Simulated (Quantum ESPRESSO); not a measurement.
# 1T-HfSSe, 1 layer, stepped through biaxial strain, part 3 of 7

Wanted: a table for 1T-HfSSe, 1 layer against biaxial strain, and what can be fitted to it.

Quantum ESPRESSO 7.5; plane-wave DFT, PBE, GBRV ultrasoft pseudopotentials.

So far. Step 2 (Relaxing cell and ions of the reference):  The last row is no step: it is a fresh SCF in the final cell with a new plane-wave basis, +0 meV from the row before. Step 3 (Relaxing the ions, -4 %): The relaxation lowers the energy by 18 meV an atom.

### 4. Self-consistent run, -4 %

The self-consistent run of this member.

The input, m0.scf.in:

```
&control
  prefix = 'm0.scf'
  outdir = './out'
  pseudo_dir = './pseudo'
  calculation = 'scf'
  tprnfor = .true.
  tefield = .true.
  dipfield = .true.
/
&system
  ibrav = 0
  nat = 3
  ntyp = 3
  ecutwfc = 40
  ecutrho = 200
  occupations = 'smearing'
  smearing = 'fd'
  degauss = 0.002
  edir = 3
  emaxpos = 0.97
  eopreg = 0.04
  eamp = 0.0
  nbnd = 16
/
&electrons
  conv_thr = 1e-09
  mixing_beta = 0.4
  electron_maxstep = 120
  mixing_mode = 'plain'
/
ATOMIC_SPECIES
  Se  78.9710  se_pbe_v1.uspp.F.UPF
  Hf  178.4900  hf_pbe_v1.uspp.F.UPF
  S   32.0600  s_pbe_v1.4.uspp.F.UPF
CELL_PARAMETERS angstrom
  3.56508485568000 0.00000000000000 0.00000000000000
  -1.78254242784000 3.08745405120000 0.00000000000000
  0.00000000000000 0.00000000000000 18.36212157500000
ATOMIC_POSITIONS crystal
  Se  0.666666666700 0.333333333300 0.414588349200
  Hf  0.000000000000 0.000000000000 0.506312069800
  S   0.333333333300 0.666666666700 0.585708400700
K_POINTS automatic
  12 12 1 0 0 0
```

Run with:

```bash
> OMP_NUM_THREADS=1 mpirun -n 4 pw.x -nk 4 -in m0.scf.in > m0.scf.out
```

Log:

```text
[banner, memory and clock lines left out]
Program PWSCF v.7.5 starts
[citation notice left out]

[...]
bravais-lattice index     =            0
     lattice parameter (alat)  =       6.7370  a.u.
     unit-cell volume          =    1363.9229 (a.u.)^3
     number of atoms/cell      =            3
     number of atomic types    =            3
     number of electrons       =        24.00
     number of Kohn-Sham states=           16
     kinetic-energy cutoff     =      40.0000  Ry
     charge density cutoff     =     200.0000  Ry
     scf convergence threshold =      1.0E-09
     mixing beta               =       0.4000
     number of iterations used =            8  plain     mixing
     Exchange-correlation=  SLA  PW   PBX  PBC
                           (   1   4   3   4   0   0   0)

[...]
PseudoPot. # 1 for Se read from file:
     ./pseudo/se_pbe_v1.uspp.F.UPF
     Pseudo is Ultrasoft + core correction, Zval =  6.0
     Generated by new atomic code, or converted to UPF format
     Using radial grid of  877 points,  6 beta functions with:
                l(1) =   0
                l(2) =   0
                l(3) =   1
                l(4) =   1
                l(5) =   2
                l(6) =   2
     Q(r) pseudized with  8 coefficients,  rinner =    1.300   1.300   1.300
                                                       1.300   1.300

     PseudoPot. # 2 for Hf read from file:
     ./pseudo/hf_pbe_v1.uspp.F.UPF
     Pseudo is Ultrasoft + core correction, Zval = 12.0
     Generated by new atomic code, or converted to UPF format
     Using radial grid of  921 points,  8 beta functions with:
                l(1) =   0
                l(2) =   0
                l(3) =   0
                l(4) =   1
                l(5) =   1
                l(6) =   2
                l(7) =   2
                l(8) =   3
     Q(r) pseudized with  6 coefficients,  rinner =    1.200   1.200   1.200
                                                       1.200   1.200   1.200
                                                       1.200

     PseudoPot. # 3 for S  read from file:
     ./pseudo/s_pbe_v1.4.uspp.F.UPF
     Pseudo is Ultrasoft + core correction, Zval =  6.0
     Generated by new atomic code, or converted to UPF format
     Using radial grid of  907 points,  6 beta functions with:
                l(1) =   0
                l(2) =   0
                l(3) =   1
                l(4) =   1
                l(5) =   2
                l(6) =   2
     Q(r) pseudized with  8 coefficients,  rinner =    1.300   1.300   1.300
                                                       1.300   1.300

     atomic species   valence    mass     pseudopotential
     Se                6.00    78.97100     Se( 1.00)
     Hf               12.00   178.49000     Hf( 1.00)
     S                 6.00    32.06000     S ( 1.00)

     No symmetry found

[...]
number of k points=    74  Fermi-Dirac smearing, width (Ry)=  0.0020
[...]
Dense  grid:    65233 G-vectors     FFT dimensions: (  32,  32, 160)

     Smooth grid:    46729 G-vectors     FFT dimensions: (  27,  27, 144)

     Check: negative core charge=   -0.000013

     Initial potential from superposition of free atoms

     starting charge      21.9999, renormalised to      24.0000

     negative rho (up, down):  1.151E-01 0.000E+00

     Adding external electric field

     Computed dipole along edir(3) :
        Dipole                0.2332 Ry au,          0.5927 Debye
        Dipole field          0.0021 Ry au,

        Potential amp.       -0.1431 Ry
        Total length         33.3114 bohr

     Starting wfcs are   21 randomized atomic wfcs

     per-process dynamical memory:    79.1 Mb

     Self-consistent Calculation

     iteration #  1     ecut=    40.00 Ry     beta= 0.40
     Davidson diagonalization with overlap
     ethr =  1.00E-02,  avg # of iterations =  4.5

     negative rho (up, down):  1.111E-01 0.000E+00

     Adding external electric field

     Computed dipole along edir(3) :
        Dipole               -0.2490 Ry au,         -0.6329 Debye
        Dipole field         -0.0023 Ry au,

        Potential amp.        0.1528 Ry
        Total length         33.3114 bohr

     total energy              =    -226.91541990 Ry
     estimated scf accuracy    <       1.03577565 Ry

     iteration #  2     ecut=    40.00 Ry     beta= 0.40
[...]
negative rho (up, down):  1.106E-01 0.000E+00

[...]
Dipole                0.5163 Ry au,          1.3122 Debye
[...]
total energy              =    -226.88453833 Ry
     estimated scf accuracy    <       0.36088680 Ry

     iteration #  3     ecut=    40.00 Ry     beta= 0.40
[...]
negative rho (up, down):  1.104E-01 0.000E+00

[...]
Dipole               -0.0865 Ry au,         -0.2199 Debye
[...]
total energy              =    -226.86469901 Ry
     estimated scf accuracy    <       0.96460364 Ry

     iteration #  4     ecut=    40.00 Ry     beta= 0.40
[...]
negative rho (up, down):  1.108E-01 0.000E+00

[...]
Dipole               -0.0385 Ry au,         -0.0978 Debye
[...]
total energy              =    -226.97358324 Ry
     estimated scf accuracy    <       0.04656179 Ry

     iteration #  5     ecut=    40.00 Ry     beta= 0.40
[...]
negative rho (up, down):  1.116E-01 0.000E+00

[...]
Dipole                0.0039 Ry au,          0.0100 Debye
[...]
total energy              =    -226.97960146 Ry
     estimated scf accuracy    <       0.00553149 Ry

     iteration #  6     ecut=    40.00 Ry     beta= 0.40
[...]
negative rho (up, down):  1.120E-01 0.000E+00

[...]
Dipole               -0.0132 Ry au,         -0.0335 Debye
[...]
total energy              =    -226.98038379 Ry
     estimated scf accuracy    <       0.00080530 Ry

[...]
iteration # 11     ecut=    40.00 Ry     beta= 0.40
[...]
negative rho (up, down):  1.122E-01 0.000E+00

[...]
Dipole               -0.0058 Ry au,         -0.0147 Debye
[...]
total energy              =    -226.98054417 Ry
     estimated scf accuracy    <       0.00000006 Ry

     iteration # 12     ecut=    40.00 Ry     beta= 0.40
[...]
negative rho (up, down):  1.122E-01 0.000E+00

[...]
Dipole               -0.0058 Ry au,         -0.0147 Debye
[...]
total energy              =    -226.98054420 Ry
     estimated scf accuracy    <          5.2E-09 Ry

     iteration # 13     ecut=    40.00 Ry     beta= 0.40
[...]
negative rho (up, down):  1.122E-01 0.000E+00

[...]
Dipole               -0.0058 Ry au,         -0.0148 Debye
[...]
total energy              =    -226.98054421 Ry
     estimated scf accuracy    <          1.4E-09 Ry

     iteration # 14     ecut=    40.00 Ry     beta= 0.40
[...]
negative rho (up, down):  1.122E-01 0.000E+00

[...]
Dipole               -0.0058 Ry au,         -0.0147 Debye
[...]
End of self-consistent calculation

          k = 0.0000 0.0000 0.0000 (  5853 PWs)   bands (ev):

   -63.2108 -31.8879 -31.7853 -31.7853 -14.4608 -13.2578  -5.7897  -3.6429
    -3.6429  -2.5409  -0.7834  -0.7834   0.7471   0.7471   1.0051   3.3212

          k = 0.0000 0.0962 0.0000 (  5819 PWs)   bands (ev):

   -63.2102 -31.8846 -31.8008 -31.7887 -14.3770 -13.2475  -5.6873  -3.9318
    -3.6123  -2.3264  -1.4252  -1.0368   0.7239   1.0414   1.2302   3.4903

[...]
the Fermi energy is    -0.6389 ev

!    total energy              =    -226.98054421 Ry
     estimated scf accuracy    <          2.1E-10 Ry
     smearing contrib. (-TS)   =      -0.00000374 Ry
     internal energy E=F+TS    =    -226.98054047 Ry

     The total energy is F=E-TS. E is the sum of the following terms:
     one-electron contribution =    -648.55237902 Ry
     hartree contribution      =     324.66821378 Ry
     xc contribution           =    -113.98131942 Ry
     ewald contribution        =     210.88494390 Ry
     electric field correction =       0.00000031 Ry

     convergence has been achieved in  14 iterations

     negative rho (up, down):  1.122E-01 0.000E+00

     Forces acting on atoms (cartesian axes, Ry/au):

     atom    1 type  1   force =     0.00000001   -0.00000002   -0.00009248
     atom    2 type  2   force =    -0.00000004    0.00000003    0.00039336
     atom    3 type  3   force =     0.00000003   -0.00000001   -0.00030088

     Total force =     0.000504     Total SCF correction =     0.000041

[...]
```

Elapsed: 61 s, on 4 MPI ranks of Arm Neoverse V1, shared host; peak memory 0.81 GiB; 4.1 min of CPU time.

Read from the output:

- free energy: -3088.2276 eV
- Fermi energy: -0.6389 eV
- dipole along the normal: -0.003060 e·Å
- valence top, on the run's zero: -0.7834 eV
- conduction bottom, on the run's zero: -0.4775 eV
- gap by band count: 0.3059 eV

### 5. Electrostatic potential, -4 %

plot_num = 11 writes the bare and Hartree potential, from which vacuum levels or, in a crystal, the mean potential are read.

The input, m0.pot.in:

```
&inputpp
  prefix = 'm0.scf'
  outdir = './out'
  filplot = 'm0.pot.dat'
  plot_num = 11
/
```

Run with:

```bash
> OMP_NUM_THREADS=1 mpirun -n 4 pp.x -in m0.pot.in > m0.pot.out
```

Log:

```text
[banner, memory and clock lines left out]
Program POST-PROC v.7.5 starts

          URL

     ./out/m0.scf.save/

     IMPORTANT: XC functional enforced from input :
     Exchange-correlation= PBE
                           (   1   4   3   4   0   0   0)
     Any further DFT definition will be discarded
     Please, verify this is what you really want

     Check: negative core charge=   -0.000013

     negative rho (up, down):  1.122E-01 0.000E+00

     Adding external electric field

     Computed dipole along edir(3) :
        Dipole               -0.0058 Ry au,         -0.0147 Debye
        Dipole field         -0.0001 Ry au,

        Potential amp.        0.0035 Ry
        Total length         33.3114 bohr

     Calling punch_plot, plot_num =  11

     Adding external electric field

     Computed dipole along edir(3) :
        Dipole               -0.0058 Ry au,         -0.0147 Debye
        Dipole field         -0.0001 Ry au,

        Potential amp.        0.0035 Ry
        Total length         33.3114 bohr

     Writing data to file  m0.pot.dat
     Message from routine chdens:
     namelist plot not found or invalid, exiting
```

Wall time 1.3 s (4 MPI ranks); peak memory 0.14 GiB; 4.8 s of CPU time.

This step gave:

* slope of the potential above: 6.83e-5 eV/Å
* upper vacuum line continued to the top atoms, over the valence top: 5.445 eV
* slope of the potential below: -3.64e-5 eV/Å
* lower vacuum line continued to the bottom atoms, over the valence top: 5.395 eV
* vacuum level at the upper face over the valence top of the mesh: 5.445 eV
* vacuum level at the lower face over the valence top of the mesh: 5.395 eV

Electrostatic potential energy of an electron, with the sawtooth; zero at the highest filled level of the SCF mesh. Potential energy, planar mean against z:

| z (Å) | potential energy, planar mean (eV) |
| --- | --- |
| 0 | 5.41 |
| 1 | 5.39 |
| 2 | 5.39 |
| 3 | 5.39 |
| 4 | 5.39 |
| 5 | 5.38 |
| 6 | 5.04 |
| 7 | -1.89 |
| 8 | -9.15 |
| 9 | -6.07 |
| 10 | -6.14 |
| 11 | -7.77 |
| 12 | 4.64 |
| 13 | 5.41 |
| 14 | 5.44 |
| 15 | 5.44 |
| 16 | 5.45 |
| 17 | 5.45 |
| 18 | 5.43 |

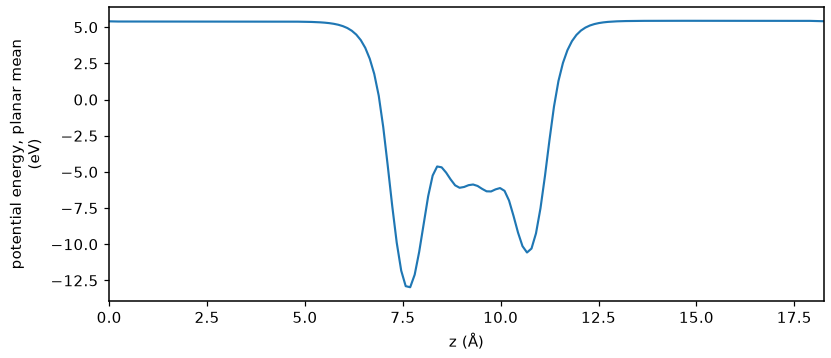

Potential energy, planar mean against z.

(Continued in part 4 of 7.)

[Logs are printed without paths, hosts, clocks, repeated set-up lines and the standing remarks that a program may print on its own settings, such as how far it seeks lower states.]

[Hosts, paths, dates, database ids (printed as entryN), source tags and the programs' standing remarks are cut or masked in the printed files.]

[Maps of the electrostatic potential energy from the unnamed code leave out the sawtooth potential of an applied field or a dipole correction, so their vacuum need not be flat; planar profiles and work functions include it.]
